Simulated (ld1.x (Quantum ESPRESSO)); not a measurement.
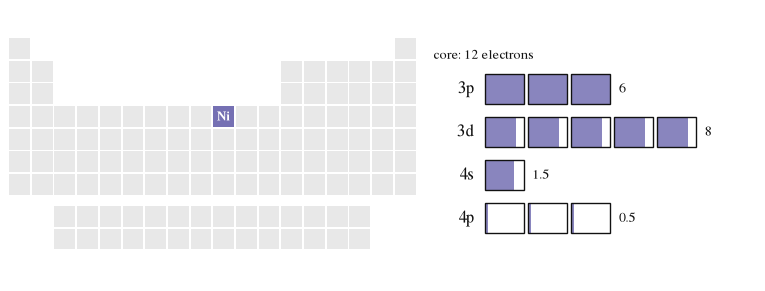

Left, the place of nickel in the periodic table; right, the valence shells of the reference configuration: a box for each of the 2l + 1 orbitals, shaded by the share of the shell that is filled, with the electron count at the right.

## Pseudopotential generation: Ni (part 1 of 2)

Nickel (Ni, Z = 28), core [Ne] 3s2, reference valence 3p6 3d8 4s1.5 4p0.5, valence charge 16. Computed at this level: RRKJ potential, PBEsol, scalar-relativistic, made with ld1.x (Quantum ESPRESSO) 7.5.

### Results in brief

- outcome: generated; the pseudo-atom misses its reference levels by up to 0.53 eV (4p, which has no pseudo-wave of its own); ld1.x warns of wrong node counts
- reference test: the pseudo-atom misses its own reference levels by up to 0.53 eV
- cutoffs needed: 140 Ry and 200 Ry (the cutoffs, on a coarse ladder, from which the occupation-weighted sum of valence levels, in a spherical-Bessel basis at the reference potential, stays within 10 and 1 mRy of its value at 400 Ry); ghost states and empty shells don't enter this sum
- ghost test: no ghost state below the valence levels in the p, d, s, f channels (spherical-Bessel basis up to 400 Ry, 20 bohr box)
- largest excitation error: +901 meV (all-electron minus pseudo) for 3p6 3d7 4s0 4p0, out of 7 test configurations
- range over which the phases arctan(r u′/u) at the test radius agree within 0.05 rad (a looser test near the poles than one of phase shifts): s: up to about 0.7 Ry; p: between about -5.4 and -2.1 Ry; d: between about -1.0 and 0.6 Ry
- hardware: 1 CPU thread, shared host
- wall time: 1.2 s

### Notes

An excitation error of 901 meV in its own tests makes this a poorly transferable potential. ld1.x warns that it found 1 node in place of 0 for 3p. It picks states by counting nodes, so it can end on another state than the one meant. The reference test prints no difference at all for 3p, which can mean that ld1.x kept the all-electron value without solving for the state; the Bessel test puts 3p at −5.3136 Ry against −5.3136 Ry.

### Input
```
 &input
   title='Ni', zed=28., rel=1, dft='PBESOL', iswitch=3,
   config='[Ar] 3d8 4s1.5 4p0.5',
   nld=3, rlderiv=1.80, eminld=-7.0, emaxld=5.0, deld=0.02
 /
 &inputp
   pseudotype=2, tm=.false., lloc=0,
   nlcc=.true., rcore=0.55,
   file_pseudopw='Ni.UPF', file_wfcaegen='ae.wfc', file_wfcncgen='nc.wfc', file_beta='beta', file_chi='chi'
 /
3
3P  2  1   6.00   0.00  1.05  1.05  0.0
3D  3  2   8.00   0.00  1.15  1.15  0.0
4S  1  0   1.50   0.00  1.65  1.65  0.0
 &test
   configts(1)='3p6 3d8 4s1.5 4p0.5'
 /
```

### Input of the test run
```
 &input
   title='Ni', zed=28., rel=1, dft='PBESOL', iswitch=2,
   config='[Ar] 3d8 4s1.5 4p0.5'
 /
 &test
   file_pseudo='Ni.UPF', nconf=8,
   configts(1)='3p6 3d8 4s1.5 4p0.5',
   configts(2)='3p6 3d8 4s2 4p0',
   configts(3)='3p6 3d8 4s1 4p0',
   configts(4)='3p6 3d8 4s0 4p0',
   configts(5)='3p6 3d8.5 4s1.5 4p0',
   configts(6)='3p6 3d8 4s0 4p1',
   configts(7)='3p6 3d7 4s0 4p0',
   configts(8)='3p6 3d9 4s0 4p0'
 /
```

Launched with:
```bash
ld1.x < Ni.in > Ni.out
```

### Log
```
     Program LD1 v.7.5
     --------------------------- All-electron run ----------------------------

     Ni
     scalar relativistic calculation

     atomic number is 28.00
     dft =PBESOL   lsd =0 sic =0 latt =0  beta=0.20 tr2=1.0E-14
     Exchange-correlation= PBESOL
                           (   1   4  10   8   0   0   0)
     mesh =1195 r(mesh) =  98.77016 a.u. xmin = -7.00 dx = 0.01250
     1 Ry =  13.60569312 eV, c = 137.03599908

     n l     nl                  e(Ry)          e(Ha)          e(eV)
     1 0     1S 1( 2.00)      -603.0845      -301.5422     -8205.3822
     2 0     2S 1( 2.00)       -72.1642       -36.0821      -981.8440
     2 1     2P 1( 6.00)       -62.1178       -31.0589      -845.1557
     3 0     3S 1( 2.00)        -8.2182        -4.1091      -111.8142
     3 1     3P 1( 6.00)        -5.3136        -2.6568       -72.2945
     3 2     3D 1( 8.00)        -0.7286        -0.3643        -9.9137
     4 0     4S 1( 1.50)        -0.4648        -0.2324        -6.3238
     4 1     4P 1( 0.50)        -0.1241        -0.0621        -1.6889

     final scf error:  4.3E-15 reached in  29 iterations

     Etot =   -3038.306008 Ry,   -1519.153004 Ha,  -41338.259152 eV

     Ekin =    3080.167608 Ry,    1540.083804 Ha,   41907.815246 eV
     Encl =   -7293.322234 Ry,   -3646.661117 Ha,  -99230.704163 eV
     Eh   =    1298.585189 Ry,     649.292595 Ha,   17668.151582 eV
     Exc  =    -123.736571 Ry,     -61.868286 Ha,   -1683.521817 eV

     normalization and overlap integrals

     s(1S/1S) =  1.000000  <r> =   0.0541  <r2> =    0.0039  r(max) =   0.0353
     s(2S/2S) =  1.000000  <r> =   0.2451  <r2> =    0.0709  r(max) =   0.2055
     s(2P/2P) =  1.000000  <r> =   0.2154  <r2> =    0.0570  r(max) =   0.1641
     s(3S/3S) =  1.000000  <r> =   0.7407  <r2> =    0.6341  r(max) =   0.6410
     s(3P/3P) =  1.000000  <r> =   0.7791  <r2> =    0.7172  r(max) =   0.6491
     s(3D/3D) =  1.000000  <r> =   1.0056  <r2> =    1.3672  r(max) =   0.6331
     s(4S/4S) =  1.000000  <r> =   2.7527  <r2> =    8.8453  r(max) =   2.2096
     s(4P/4P) =  1.000000  <r> =   4.1520  <r2> =   20.9667  r(max) =   3.0581

     ------------------------ End of All-electron run ------------------------

     --------------------- Generating NC pseudopotential ---------------------

      Generating local pot.: lloc=0, matching radius rcloc =   1.6500

      Computing core charge for nlcc:

       r > 0.55 : true rho core
       r < 0.55 : rho core = a sin(br)/r    a=   8.67  b=   3.95

      Integrated core pseudo-charge :   3.23

      Wfc   3P  rcut= 1.044  Estimated cut-off energy=      165.46 Ry
      This function has    0 nodes for 0 < r <    1.044

      Wfc   3D  rcut= 1.153  Estimated cut-off energy=      175.51 Ry
      This function has    0 nodes for 0 < r <    1.153

     ------------------- End of pseudopotential generation -------------------

     --------------------------- All-electron run ----------------------------

     Ni
     scalar relativistic calculation

     atomic number is 28.00
     dft =PBESOL   lsd =0 sic =0 latt =0  beta=0.20 tr2=1.0E-14
     Exchange-correlation= PBESOL
                           (   1   4  10   8   0   0   0)
     mesh =1195 r(mesh) =  98.77016 a.u. xmin = -7.00 dx = 0.01250
     1 Ry =  13.60569312 eV, c = 137.03599908

     n l     nl                  e(Ry)          e(Ha)          e(eV)
     1 0     1S 1( 2.00)      -603.0845      -301.5422     -8205.3822
     2 0     2S 1( 2.00)       -72.1642       -36.0821      -981.8440
     2 1     2P 1( 6.00)       -62.1178       -31.0589      -845.1557
     3 0     3S 1( 2.00)        -8.2182        -4.1091      -111.8142
     3 1     3P 1( 6.00)        -5.3136        -2.6568       -72.2945
     3 2     3D 1( 8.00)        -0.7286        -0.3643        -9.9137
     4 0     4S 1( 1.50)        -0.4648        -0.2324        -6.3238
     4 1     4P 1( 0.50)        -0.1241        -0.0621        -1.6889

     final scf error:  4.3E-15 reached in  29 iterations

     Etot =   -3038.306008 Ry,   -1519.153004 Ha,  -41338.259152 eV

     Ekin =    3080.167608 Ry,    1540.083804 Ha,   41907.815246 eV
     Encl =   -7293.322234 Ry,   -3646.661117 Ha,  -99230.704163 eV
     Eh   =    1298.585189 Ry,     649.292595 Ha,   17668.151582 eV
     Exc  =    -123.736571 Ry,     -61.868286 Ha,   -1683.521817 eV

     normalization and overlap integrals

     s(1S/1S) =  1.000000  <r> =   0.0541  <r2> =    0.0039  r(max) =   0.0353
     s(2S/2S) =  1.000000  <r> =   0.2451  <r2> =    0.0709  r(max) =   0.2055
     s(2P/2P) =  1.000000  <r> =   0.2154  <r2> =    0.0570  r(max) =   0.1641
     s(3S/3S) =  1.000000  <r> =   0.7407  <r2> =    0.6341  r(max) =   0.6410
     s(3P/3P) =  1.000000  <r> =   0.7791  <r2> =    0.7172  r(max) =   0.6491
     s(3D/3D) =  1.000000  <r> =   1.0056  <r2> =    1.3672  r(max) =   0.6331
     s(4S/4S) =  1.000000  <r> =   2.7527  <r2> =    8.8453  r(max) =   2.2096
     s(4P/4P) =  1.000000  <r> =   4.1520  <r2> =   20.9667  r(max) =   3.0581

     ------------------------ End of All-electron run ------------------------

     Computing logarithmic derivative in   1.79780

       Warning: n=2, l=1 expected 0 nodes, found 1
       Setting wfc to zero for this iteration
       (This warning will only be printed once per wavefunction)

     Computing logarithmic derivative in   1.79780
     Computing the partial wave expansion
       no projector for channel:   0
     R is outside the sphere for l=    1 j= 0.00
     R is outside the sphere for l=    2 j= 0.00

     ---------------------- Testing the pseudopotential ----------------------

     Ni
     scalar relativistic calculation

     atomic number is 28.00   valence charge is 16.00
     dft =PBESOL   lsd =0 sic =0 latt =0  beta=0.20 tr2=1.0E-14
     mesh =1195 r(mesh) =  98.77016 xmin = -7.00 dx = 0.01250

     n l     nl             e AE (Ry)        e PS (Ry)    De AE-PS (Ry)
     2 1     3P   1( 6.00)       -5.31355       -5.31355       -0.00000
     3 2     3D   1( 8.00)       -0.72864       -0.72864        0.00000
     1 0     4S   1( 1.50)       -0.46479       -0.46479       -0.00000
     3 1     4P   1( 0.50)       -0.12413       -0.08481       -0.03931  !

     eps = 4.6E-15  iter = 20

     Etot =   -3038.306008 Ry,   -1519.153004 Ha,  -41338.259152 eV
     Etotps =  -255.753739 Ry,    -127.876870 Ha,   -3479.706895 eV

     Ekin =     171.702419 Ry,      85.851209 Ha,    2336.130420 eV
     Encl =    -397.392365 Ry,    -198.696182 Ha,   -5406.798564 eV
     Ehrt =     219.521675 Ry,     109.760837 Ha,    2986.744542 eV
     Ecxc =     -34.934260 Ry,     -17.467130 Ha,    -475.304819 eV
     (Ecc =      -4.192528 Ry,      -2.096264 Ha,     -57.042253 eV)
     Epseu=    -214.651209 Ry,    -107.325604 Ha,   -2920.478474 eV

     ---------------------- End of pseudopotential test ----------------------
```

### Output of the test run (extracts)
```
     ---------------------- Testing the pseudopotential ----------------------

     Ni
     scalar relativistic calculation

     atomic number is 28.00   valence charge is 16.00
     dft =PBESOL   lsd =0 sic =0 latt =0  beta=0.20 tr2=1.0E-14
     mesh =1195 r(mesh) =  98.77016 xmin = -7.00 dx = 0.01250

     n l     nl             e AE (Ry)        e PS (Ry)    De AE-PS (Ry)
     2 1     3P   1( 6.00)       -5.31355       -5.31355       -0.00000
     3 2     3D   1( 8.00)       -0.72864       -0.72864        0.00000
     1 0     4S   1( 1.50)       -0.46479       -0.46479       -0.00000
     3 1     4P   1( 0.50)       -0.12413       -0.08481       -0.03931  !

     eps = 4.2E-15  iter = 19

     Etot =   -3038.306008 Ry,   -1519.153004 Ha,  -41338.259152 eV
     Etotps =  -255.753742 Ry,    -127.876871 Ha,   -3479.706930 eV

     Ekin =     171.702415 Ry,      85.851207 Ha,    2336.130361 eV
     Encl =    -397.392366 Ry,    -198.696183 Ha,   -5406.798575 eV
     Ehrt =     219.521675 Ry,     109.760838 Ha,    2986.744550 eV
     Ecxc =     -34.934260 Ry,     -17.467130 Ha,    -475.304818 eV
     (Ecc =      -4.192528 Ry,      -2.096264 Ha,     -57.042253 eV)
     Epseu=    -214.651207 Ry,    -107.325603 Ha,   -2920.478448 eV

     ---------------------- End of pseudopotential test ----------------------

     ---------------------- Testing the pseudopotential ----------------------

     Ni
     scalar relativistic calculation

     atomic number is 28.00   valence charge is 16.00
     dft =PBESOL   lsd =0 sic =0 latt =0  beta=0.20 tr2=1.0E-14
     mesh =1195 r(mesh) =  98.77016 xmin = -7.00 dx = 0.01250

     n l     nl             e AE (Ry)        e PS (Ry)    De AE-PS (Ry)
     2 1     3P   1( 6.00)       -5.23711       -5.20918       -0.02793  !
     3 2     3D   1( 8.00)       -0.65417       -0.62556       -0.02861  !
     1 0     4S   1( 2.00)       -0.41616       -0.39500       -0.02115  !
     3 1     4P   1( 0.00)       -0.08762       -0.04318       -0.04445  !

     eps = 7.6E-15  iter = 19

     Etot =   -3038.473244 Ry,   -1519.236622 Ha,  -41340.534517 eV
     Etotps =  -255.936938 Ry,    -127.968469 Ha,   -3482.199437 eV
     dEtot_ae =      -0.167236 Ry
     dEtot_ps =      -0.183196 Ry,   Delta E=       0.015960 Ry

     Ekin =     171.239309 Ry,      85.619655 Ha,    2329.829491 eV
     Encl =    -399.143260 Ry,    -199.571630 Ha,   -5430.620709 eV
     Ehrt =     221.134536 Ry,     110.567268 Ha,    3008.688640 eV
     Ecxc =     -35.012671 Ry,     -17.506336 Ha,    -476.371664 eV
     (Ecc =      -4.192528 Ry,      -2.096264 Ha,     -57.042253 eV)
     Epseu=    -214.154852 Ry,    -107.077426 Ha,   -2913.725195 eV

     ---------------------- End of pseudopotential test ----------------------

     ---------------------- Testing the pseudopotential ----------------------

     Ni
     scalar relativistic calculation

     atomic number is 28.00   valence charge is 16.00
     dft =PBESOL   lsd =0 sic =0 latt =0  beta=0.20 tr2=1.0E-14
     mesh =1195 r(mesh) =  98.77016 xmin = -7.00 dx = 0.01250

     n l     nl             e AE (Ry)        e PS (Ry)    De AE-PS (Ry)
     2 1     3P   1( 6.00)       -5.90798       -5.87217       -0.03581  !
     3 2     3D   1( 8.00)       -1.31961       -1.28602       -0.03359  !
     1 0     4S   1( 1.00)       -0.96845       -0.95201       -0.01643  !
     3 1     4P   1( 0.00)       -0.55314       -0.47143       -0.08171  !

     eps = 6.6E-15  iter = 15

     Etot =   -3037.787020 Ry,   -1518.893510 Ha,  -41331.197968 eV
     Etotps =  -255.269782 Ry,    -127.634891 Ha,   -3473.122318 eV
     dEtot_ae =       0.518987 Ry
     dEtot_ps =       0.483960 Ry,   Delta E=       0.035027 Ry

     Ekin =     172.066918 Ry,      86.033459 Ha,    2341.089690 eV
     Encl =    -388.321925 Ry,    -194.160963 Ha,   -5283.388947 eV
     Ehrt =     210.932674 Ry,     105.466337 Ha,    2869.885230 eV
     Ecxc =     -34.617909 Ry,     -17.308955 Ha,    -471.000650 eV
     (Ecc =      -4.192528 Ry,      -2.096264 Ha,     -57.042253 eV)
     Epseu=    -215.329540 Ry,    -107.664770 Ha,   -2929.707641 eV

     ---------------------- End of pseudopotential test ----------------------

     ---------------------- Testing the pseudopotential ----------------------

     Ni
     scalar relativistic calculation

     atomic number is 28.00   valence charge is 16.00
     dft =PBESOL   lsd =0 sic =0 latt =0  beta=0.20 tr2=1.0E-14
     mesh =1195 r(mesh) =  98.77016 xmin = -7.00 dx = 0.01250

     n l     nl             e AE (Ry)        e PS (Ry)    De AE-PS (Ry)
     2 1     3P   1( 6.00)       -6.68239       -6.63767       -0.04472  !
     3 2     3D   1( 8.00)       -2.08291       -2.04451       -0.03840  !
     1 0     4S   1( 0.00)       -1.57641       -1.56752       -0.00889  !
     3 1     4P   1( 0.00)       -1.08772       -0.97430       -0.11343  !

     eps = 8.0E-15  iter = 12

     Etot =   -3036.518386 Ry,   -1518.259193 Ha,  -41313.937317 eV
     Etotps =  -254.013723 Ry,    -127.006861 Ha,   -3456.032763 eV
     dEtot_ae =       1.787622 Ry
     dEtot_ps =       1.740019 Ry,   Delta E=       0.047603 Ry

     Ekin =     173.220680 Ry,      86.610340 Ha,    2356.787419 eV
     Encl =    -375.847010 Ry,    -187.923505 Ha,   -5113.659083 eV
     Ehrt =     199.855319 Ry,      99.927660 Ha,    2719.170144 eV
     Ecxc =     -34.214137 Ry,     -17.107069 Ha,    -465.507055 eV
     (Ecc =      -4.192528 Ry,      -2.096264 Ha,     -57.042253 eV)
     Epseu=    -217.028575 Ry,    -108.514287 Ha,   -2952.824187 eV

     ---------------------- End of pseudopotential test ----------------------
```

(Continued in part 2.)
